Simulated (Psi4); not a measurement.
## Run report: SiN2H5OF, property calculation

SiN2H5OF, computed with BP86/6-31G*, RKS (Psi4 1.11).

The geometry comes from this level: PBE0-D4/def2-TZVP.

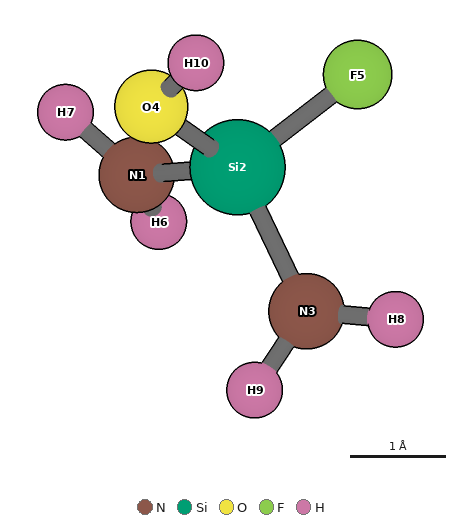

The structure as given in the input (ball-and-stick view, seen at a tilt; atoms are numbered from 1 in the order of the input). Bond lengths as drawn: F–Si 1.60 Å, H–N 1.00 to 1.01 Å, H–O 0.96 Å, N–Si 1.68 to 1.69 Å and O–Si 1.64 Å.

**Summary**

| quantity | value |
| --- | --- |
| outcome | converged |
| total energy | −577.228005 hartree |
| basis functions | 84 |
| HOMO | −5.75 eV |
| LUMO | 0.89 eV |
| dipole moment | 1.06 D |
| hardware | 1 thread of Intel Xeon (Granite Rapids), 12 GiB of memory available, shared host |
| wall time | 3.3 s |
| peak memory | 0.37 GiB |

**Input (calc.inp)**
```
memory 1600 MB

molecule system {
  0 1
  N     -0.78574812     2.82589645    -0.04686521
  Si     0.11980864    -0.18216960    -0.56370530
  N     -0.92350916    -2.01274730     1.84777420
  O      3.15773235     0.04270781    -1.10567876
  F     -1.04671930    -1.56299248    -2.99823947
  H     -2.51012321     3.25618709     0.61850736
  H      0.08806124     4.29345776    -0.87702189
  H     -1.40066500    -3.83066383     1.57055138
  H     -0.45145557    -1.65105372     3.65189574
  H      3.90946541    -1.27537616    -2.09173785
  units au
  symmetry c1
}

set {
  reference rks
  puream true
  scf_type pk
  dft_radial_points 35
  dft_spherical_points 110
}

E, wfn = energy('bp86/6-31G*', return_wfn=True)
oeprop(wfn, 'DIPOLE', 'QUADRUPOLE', 'MULLIKEN_CHARGES', 'LOWDIN_CHARGES', title='BP86')
```

Run as:
```bash
psi4 -n 1 calc.inp calc.out
```

**The program's output**
```
Psi4 1.11 release

   => Loading Basis Set <=

    Name: 6-31G*
    Role: ORBITAL
    Keyword: BASIS

         ---------------------------------------------------------
                                   SCF
                              RKS Reference
                        1 Threads,   1525 MiB Core
         ---------------------------------------------------------

  ==> Geometry <==

    Molecular point group: c1
    Full point group: C1

    Geometry (in Bohr), charge = 0, multiplicity = 1:

       Center              X                  Y                   Z               Mass
    ------------   -----------------  -----------------  -----------------  -----------------
         N           -0.886472613342     3.054218485733     0.602038335695    14.003074004430
         SI           0.019084146658     0.046152435733     0.085198245695    27.976926534650
         N           -1.024233653342    -1.784425264267     2.496677745695    14.003074004430
         O            3.057007856658     0.271029845733    -0.456775214305    15.994914619570
         F           -1.147443793342    -1.334670444267    -2.349335924305    18.998403162730
         H           -2.610847703342     3.484509125733     1.267410905695     1.007825032230
         H           -0.012663253342     4.521779795733    -0.228118344305     1.007825032230
         H           -1.501389493342    -3.602341794267     2.219454925695     1.007825032230
         H           -0.552180063342    -1.422731684267     4.300799285695     1.007825032230
         H            3.808740916658    -1.047054124267    -1.442834304305     1.007825032230

  Running in c1 symmetry.

  Rotational constants: A =      0.13658  B =      0.13106  C =      0.11501 [cm^-1]
  Rotational constants: A =   4094.47918  B =   3929.05103  C =   3448.04891 [MHz]
  Nuclear repulsion =  266.084717607649509

  Charge       = 0
  Multiplicity = 1
  Electrons    = 50
  Nalpha       = 25
  Nbeta        = 25

  ==> Algorithm <==

  SCF Algorithm Type is PK.
  DIIS enabled.
  MOM disabled.
  Fractional occupation disabled.
  Guess Type is SAD.
  Energy threshold   = 1.00e-06
  Density threshold  = 1.00e-06
  Integral threshold = 1.00e-12

  ==> Primary Basis <==

  Basis Set: 6-31G*
    Blend: 6-31G*
    Number of shells: 42
    Number of basis functions: 84
    Number of Cartesian functions: 89
    Spherical Harmonics?: true
    Max angular momentum: 2

  ==> DFT Potential <==

   => LibXC <=

    Version 7.1.2

   => Composite Functional: BP86 <=

    BP86 GGA Exchange-Correlation Functional

    Deriv               =              1
    GGA                 =           TRUE
    Meta                =          FALSE

    Exchange Hybrid     =          FALSE
    MP2 Hybrid          =          FALSE

   => Exchange Functionals <=

    1.0000     XC_GGA_X_B88

   => Correlation Functionals <=

    1.0000     XC_GGA_C_P86

   => LibXC Density Thresholds  <==

    XC_GGA_C_P86:  1.00E-15
    XC_GGA_X_B88:  1.00E-15

   => Molecular Quadrature <=

    Radial Scheme          =       TREUTLER
    Pruning Scheme         =           NONE
    Nuclear Scheme         =       TREUTLER

    Blocking Scheme        =         OCTREE
    BS radius alpha        =              1
    Pruning alpha          =              1
    Radial Points          =             35
    Spherical Points       =            110
    Total Points           =          37423
    Total Blocks           =            362
    Max Points             =            254
    Max Functions          =             82
    Weights Tolerance      =       1.00E-15

  ==> Integral Setup <==

  Using in-core PK algorithm.
   Calculation information:
      Number of atoms:                  10
      Number of AO shells:              42
      Number of primitives:            107
      Number of atomic orbitals:        89
      Number of basis functions:        84

      Integral cutoff                 1.00e-12
      Number of threads:                 1

  Performing in-core PK
  Using 12748470 doubles for integral storage.
  We computed 377119 shell quartets total.
  Whereas there are 408156 unique shell quartets.

  ==> DiskJK: Disk-Based J/K Matrices <==

    J tasked:                  Yes
    K tasked:                   No
    wK tasked:                  No
    Memory [MiB]:             1066
    Schwarz Cutoff:          1E-12

  Cached 100.0% of DFT collocation blocks in 0.076 [GiB].

  Minimum eigenvalue in the overlap matrix is 2.4641466148E-02.
  Reciprocal condition number of the overlap matrix is 5.6006434920E-03.
    Using symmetric orthogonalization.

  ==> Pre-Iterations <==

  SCF Guess: Superposition of Atomic Densities via on-the-fly atomic UHF (no occupation information).

   -------------------------
    Irrep   Nso     Nmo
   -------------------------
     A         84      84
   -------------------------
    Total      84      84
   -------------------------

  ==> Iterations <==

                        Total Energy        Delta E     RMS |[F,P]|

   @RKS iter SAD:  -576.73817439444713   -5.76738e+02   0.00000e+00
   @RKS iter   1:  -576.51140277816160    2.26772e-01   1.57510e-02 ADIIS/DIIS
   @RKS iter   2:  -575.24464561938873    1.26676e+00   2.43029e-02 ADIIS/DIIS
   @RKS iter   3:  -577.21551716276804   -1.97087e+00   2.15607e-03 ADIIS/DIIS
   @RKS iter   4:  -577.22093772708990   -5.42056e-03   1.76034e-03 ADIIS/DIIS
   @RKS iter   5:  -577.22779478929556   -6.85706e-03   2.47991e-04 ADIIS/DIIS
   @RKS iter   6:  -577.22799234194713   -1.97553e-04   6.64590e-05 DIIS
   @RKS iter   7:  -577.22800192076534   -9.57882e-06   3.45196e-05 DIIS
   @RKS iter   8:  -577.22800520288877   -3.28212e-06   6.18770e-06 DIIS
   @RKS iter   9:  -577.22800531763312   -1.14744e-07   9.07352e-07 DIIS
  Energy and wave function converged.

  ==> Post-Iterations <==

   Electrons on quadrature grid:
      Ntotal   =   49.9984070395 ; deviation = -1.593e-03

    Orbital Energies [Eh]
    ---------------------

    Doubly Occupied:

       1A    -65.497710     2A    -24.255758     3A    -18.773585
       4A    -13.984219     5A    -13.983647     6A     -5.089830
       7A     -3.503170     8A     -3.501084     9A     -3.500155
      10A     -1.052322    11A     -0.906880    12A     -0.775217
      13A     -0.756917    14A     -0.502711    15A     -0.453192
      16A     -0.446086    17A     -0.416392    18A     -0.387344
      19A     -0.378385    20A     -0.345887    21A     -0.322867
      22A     -0.291858    23A     -0.270389    24A     -0.214861
      25A     -0.211401

    Virtual:

      26A      0.032617    27A      0.073194    28A      0.082718
      29A      0.101489    30A      0.124310    31A      0.136551
      32A      0.163582    33A      0.173598    34A      0.193968
      35A      0.272927    36A      0.294465    37A      0.350838
      38A      0.361558    39A      0.476913    40A      0.581387
      41A      0.643058    42A      0.657707    43A      0.729169
      44A      0.750517    45A      0.800496    46A      0.841204
      47A      0.845020    48A      0.854940    49A      0.868161
      50A      0.918517    51A      0.921305    52A      0.965574
      53A      0.976997    54A      0.990673    55A      1.000619
      56A      1.030015    57A      1.131547    58A      1.169054
      59A      1.204468    60A      1.301610    61A      1.303779
      62A      1.326716    63A      1.462807    64A      1.607857
      65A      1.620007    66A      1.664496    67A      1.699764
      68A      1.747170    69A      1.763057    70A      1.778093
      71A      1.832894    72A      1.858278    73A      1.942286
      74A      2.016458    75A      2.051269    76A      2.082531
      77A      2.156976    78A      2.246266    79A      2.328696
      80A      2.333543    81A      2.397444    82A      2.481547
      83A      2.597431    84A      2.871912

    Final Occupation by Irrep:
              A
    DOCC [    25 ]
    NA   [    25 ]
    NB   [    25 ]

  @RKS Final Energy:  -577.22800531763312

   => Energetics <=

    Nuclear Repulsion Energy =            266.0847176076495089
    One-Electron Energy =               -1327.0551335375423605
    Two-Electron Energy =                 539.6789597454796876
    DFT Exchange-Correlation Energy =     -55.9365491332199269
    Empirical Dispersion Energy =           0.0000000000000000
    VV10 Nonlocal Energy =                  0.0000000000000000
    Total Energy =                       -577.2280053176331194

Computation Completed

Properties will be evaluated at   0.000000,   0.000000,   0.000000 [a0]

Properties computed using the SCF density matrix

 Multipole Moments:

 ------------------------------------------------------------------------------------
     Multipole            Electronic (a.u.)      Nuclear  (a.u.)        Total (a.u.)
 ------------------------------------------------------------------------------------

 L = 1.  Multiply by 2.5417464519 to convert [e a0] to [Debye]
 Dipole X            :         -0.1667628            0.1529633           -0.0137995
 Dipole Y            :         -1.7796421            1.6250527           -0.1545893
 Dipole Z            :         -3.8148481            4.2022754            0.3874274
 Magnitude           :                                                    0.4173587

 ------------------------------------------------------------------------------------

	total time  =          2 seconds =       0.03 minutes

Properties will be evaluated at   0.000000,   0.000000,   0.000000 [a0]

Properties computed using the BP86 density matrix

 Multipole Moments:

 ------------------------------------------------------------------------------------
     Multipole            Electronic (a.u.)      Nuclear  (a.u.)        Total (a.u.)
 ------------------------------------------------------------------------------------

 L = 1.  Multiply by 2.5417464519 to convert [e a0] to [Debye]
 Dipole X            :         -0.1667628            0.1529633           -0.0137995
 Dipole Y            :         -1.7796421            1.6250527           -0.1545893
 Dipole Z            :         -3.8148481            4.2022754            0.3874274
 Magnitude           :                                                    0.4173587

 L = 2.  Multiply by 1.3450342976 to convert [e a0^2] to [Debye ang]
 Quadrupole XX       :       -149.4338831          123.3436051          -26.0902780
 Quadrupole XY       :        -10.0963995            7.3164805           -2.7799190
 Quadrupole XZ       :         20.3301023          -23.0312771           -2.7011748
 Quadrupole YY       :       -174.1641895          152.9222040          -21.2419856
 Quadrupole YZ       :         -1.2121166           -0.2482820           -1.4603985
 Quadrupole ZZ       :       -149.8841301          124.7791281          -25.1050021
 Traceless XX        :          8.3935178          -10.3380406           -1.9445228
 Traceless YY        :        -16.3367886           19.2405583            2.9037696
 Traceless ZZ        :          7.9432708           -8.9025176           -0.9592469

 ------------------------------------------------------------------------------------
  Mulliken Charges: (a.u.)
   Center  Symbol    Alpha    Beta     Spin     Total
       1     N     3.91657  3.91657  0.00000 -0.83314
       2    SI     6.53447  6.53447  0.00000  0.93106
       3     N     3.92051  3.92051  0.00000 -0.84102
       4     O     4.33279  4.33279  0.00000 -0.66559
       5     F     4.68169  4.68169  0.00000 -0.36339
       6     H     0.33131  0.33131  0.00000  0.33737
       7     H     0.32960  0.32960  0.00000  0.34081
       8     H     0.33190  0.33190  0.00000  0.33619
       9     H     0.33254  0.33254  0.00000  0.33492
      10     H     0.28861  0.28861  0.00000  0.42278

   Total alpha = 25.00000, Total beta = 25.00000, Total charge = -0.00000

  Lowdin Charges: (a.u.)
   Center  Symbol    Alpha    Beta     Spin     Total
       1     N     3.80180  3.80180  0.00000 -0.60361
       2    SI     6.69410  6.69410  0.00000  0.61180
       3     N     3.80913  3.80913  0.00000 -0.61827
       4     O     4.25138  4.25138  0.00000 -0.50276
       5     F     4.62517  4.62517  0.00000 -0.25034
       6     H     0.37124  0.37124  0.00000  0.25753
       7     H     0.37037  0.37037  0.00000  0.25925
       8     H     0.37199  0.37199  0.00000  0.25602
       9     H     0.37192  0.37192  0.00000  0.25616
      10     H     0.33289  0.33289  0.00000  0.33422

  Total alpha = 25.00000, Total beta = 25.00000, Total charge = -0.00000

    Psi4 run time: 0:00:02.22
```

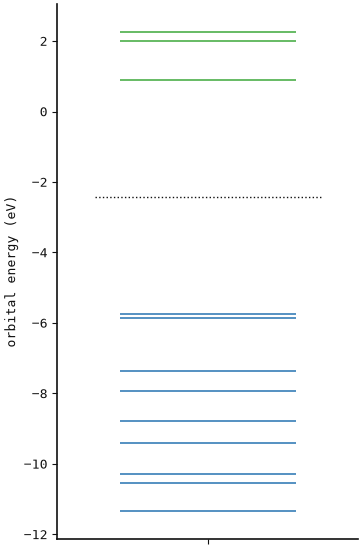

Orbital energies near the frontier; the dotted line parts filled from empty levels, and levels within 0.02 eV of each other stand side by side. Highest filled −5.75 eV, lowest empty 0.89 eV, 6.64 eV apart.

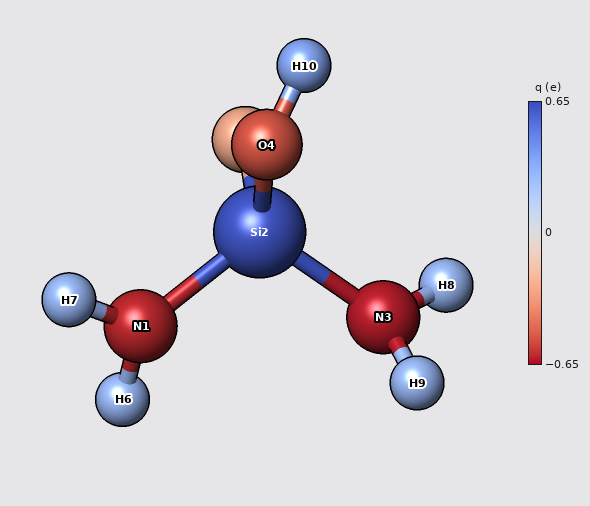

Löwdin charges, as the colour of each atom (ball-and-stick view, seen at a tilt; atoms are numbered from 1 in the order of the input). By element: N −0.62 to −0.60, Si +0.61, O −0.50, F −0.25 and H +0.26 to +0.33 e.
